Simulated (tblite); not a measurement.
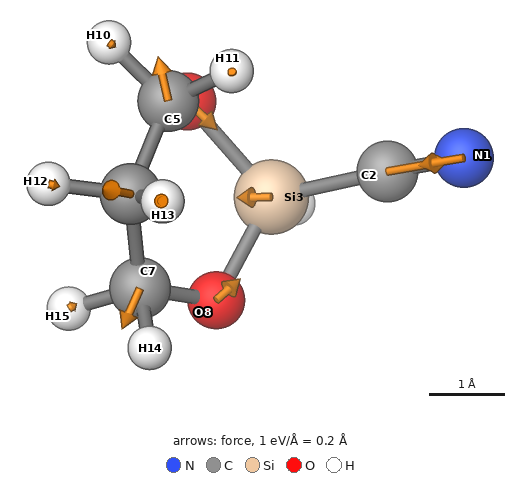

Starting geometry of C$_{4}$H$_{7}$NO$_{2}$Si with the computed forces as orange arrows. The picture is a ball-and-stick view, seen at a tilt.

Level of theory: GFN2-xTB geometry optimisation, gas phase in tblite 0.8.0. 

> Is this structure relaxed? If not, where do the atoms go?

It isn't relaxed: the largest force vector, on a C atom, is 4.88 eV/Å. The final displacements have little in common with the starting forces (cosine between the two patterns 0.09). After 112 geometry steps the energy has fallen by 109.8 kJ/mol. An H atom moves most after the best rigid fit: 1.34 Å. Largest moves by element: H 1.34 Å, O 0.92 Å, N 0.84 Å, C 0.53 Å, Si 0.27 Å. Among the contacts that change: O–Si 1.727 → 1.627 Å, C–Si 2.889 → 2.983 Å, C–C 1.461 → 1.525 Å, C–Si 1.818 → 1.864 Å. Among the angles between lasting bonds that change: Si–O–C 105.0° → 121.6°, C–C–C 120.8° → 110.9°, C–C–O 119.3° → 112.2°. Among other motions, torsion angles change about C–O by about 90°, C–C by about 75°, O–Si by about 75°.

The GFN2-xTB geometry optimisation behind this (15 atoms in its input) took 1.2 s of wall time on one thread of Arm Neoverse N1, with a peak memory of 0.18 GiB. The host was shared with other jobs, which can slow a run.
